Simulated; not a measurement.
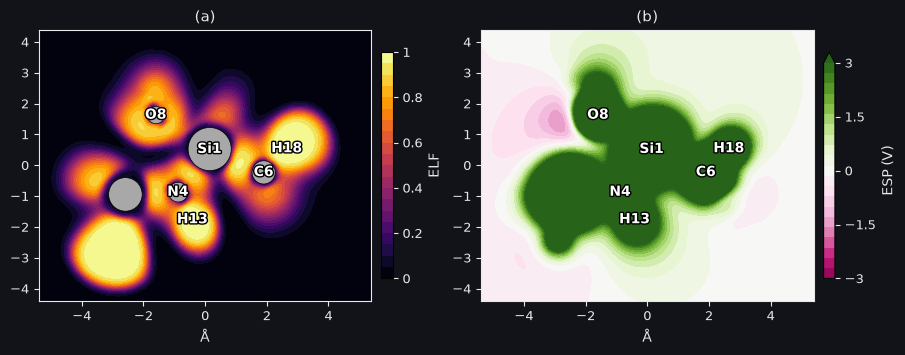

CH₁₃N₂OSi₃ (doublet). (a) ELF; (b) electrostatic potential on the plane of atoms N4, Si1 and C6. Grey discs cover the atomic cores in the ELF map.

A transition-state structure; geometry: PBE0-D4/def2-TZVP.

Computed with UKS PBE0-D4/def2-TZVPP.

```xyz
20

Si    0.0256   -1.1376    0.0624
N     0.7071   -0.1543   -1.4016
Si    0.0429    1.4505   -1.7212
N    -0.5466    0.0526    1.1795
Si    0.3548    0.8885    2.4061
C    -1.5889   -1.8364   -0.6739
H     1.6823   -0.1886   -0.6296
O     1.9235   -0.4966    0.5646
H     0.8367   -0.7123   -2.2379
H    -1.4401    1.4373   -1.6690
H     0.5852    2.4038   -0.7300
H     0.4705    1.8411   -3.0904
H    -1.5498    0.1301    1.2618
H    -0.6771    1.5602    3.2508
H     1.2465    1.9472    1.8700
H     1.1393   -0.0129    3.2877
H    -2.2468   -1.0358   -1.0340
H    -1.3806   -2.5115   -1.5076
H    -2.1250   -2.4111    0.0860
H     2.5403   -1.2142    0.7260
```

What does the map show?

- The plane passes through Si, N, C, O and H nuclei.
- Si–N (1.73 Å): the ELF peaks at about 0.90 between the atoms; a shared but strongly polarised pair.
- C–Si (1.91 Å): the ELF peaks at about 0.95 between the atoms, as expected for localised, covalent bonding.
- N–H (1.01 Å): the ELF climbs to about 1 towards the hydrogen, as it does in any bond to H (a covalent bond by its length).
- C–H (1.09 Å): the ELF climbs to about 1 towards the hydrogen (an ordinary covalent bond to hydrogen).
- Outside the dense part of the molecule the potential is most negative (−1.5 V) near O8.

Time and hardware: the PBE0-D4/def2-TZVPP run behind this (20 atoms in its input) needed 2.8 s on one NVIDIA H100 GPU, with 4 threads of AMD EPYC 7R13. Launch command: `dft run in.yaml --threads 4 --pin off --events-out ev --progress --plain --max-ram 46080MiB --backend cuda --devices 0, --max-vram 37GiB`. The host and GPU were shared, and the program was a development build.
